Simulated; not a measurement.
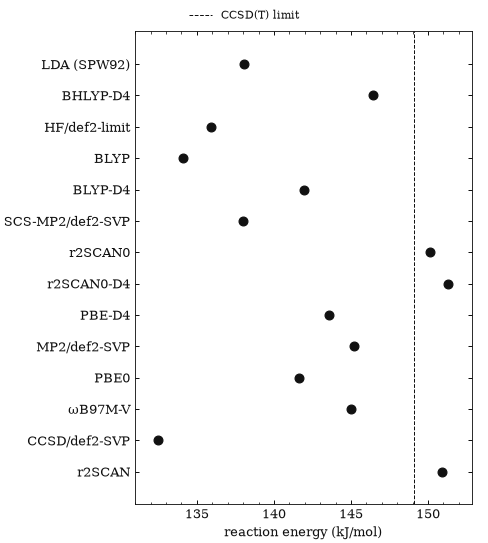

Electronic reaction energy of AlH₂SBr ([SH][AlH][Br]) + H₂ ([H][H]) → AlH₃S ([AlH2][SH]) + HBr (Br) (SMILES in brackets) at several levels (functionals in def2-TZVPP unless a basis is named), isolated molecules at PBE0-D4 triple-zeta geometries, minima by their frequencies, no zero-point or thermal terms. The line is frozen-core CCSD(T) at the basis limit (MP2 extrapolated from triple and quadruple zeta, plus CCSD(T) less MP2 in a smaller set). No dispersion term is added to BLYP, r2SCAN0, PBE0 and r2SCAN. The distance of SCS-MP2/def2-SVP, MP2/def2-SVP and CCSD/def2-SVP to the limit includes basis error. The limit lies 6.1 kJ/mol from CCSD(T)/def2-TZVPP, so the line itself is uncertain by a part of that.

What do zero-point energy and temperature add?

Zero-point change 2.7 kJ/mol; at 298.15 K and 1 bar the CCSD(T) limit plus thermal terms gives an enthalpy of reaction of 149.2 and a free energy of 143.1 kJ/mol (harmonic PBE0-D4 modes, ideal gas).

What range do the values span, the line included?

From 132.5 kJ/mol (CCSD/def2-SVP) to 151.3 kJ/mol (r2SCAN0-D4).

Known limits of this run: no scalar relativity up to krypton; outer-core shells are correlated without core-valence functions, which makes the correlated values less sure.
